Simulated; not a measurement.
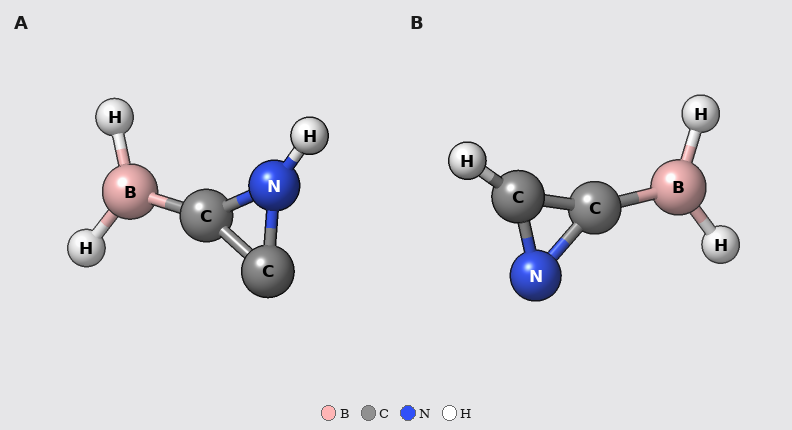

2 stationary structures of one formula. The species is neutral and a spin doublet. Geometries: PBE0-D4/def2-TZVP. Electronic energies: UHF-CCSD(T) (frozen core)/def2-TZVPP, without zero-point energy. No frequency run is at hand to confirm each as a minimum. Each is one conformer, not always the lowest.

Question: Which is lowest in energy, and by how much?

Answer: B is lowest (Cs); A lies 127.0 kJ/mol above it (Cs).

Give E(B) − E(A) in kJ/mol at these levels too: ωB97M-V/def2-TZVPP; PBE0-D4/def2-TZVP; r2SCAN-D4/def2-TZVPP; B3LYP-D4/def2-TZVPP; UHF-CCSD(T) (frozen core)/def2-TZVPP; PBE-D4/def2-TZVPP; PBE0-D4/def2-TZVPP.

| level | E(B) − E(A) (kJ/mol) |
| --- | --- |
| ωB97M-V/def2-TZVPP | −121.4 |
| PBE0-D4/def2-TZVP | −129.6 |
| r2SCAN-D4/def2-TZVPP | −132.4 |
| B3LYP-D4/def2-TZVPP | −127.6 |
| UHF-CCSD(T) (frozen core)/def2-TZVPP | −127.0 |
| PBE-D4/def2-TZVPP | −131.5 |
| PBE0-D4/def2-TZVPP | −128.3 |

Timing: 14 timed runs behind this (inputs of 7 atoms) took 2.7 s to 2 min of wall time each (median 8 s), on 2 threads of Arm Neoverse V1. The hosts were shared with other jobs. The program was a development build.
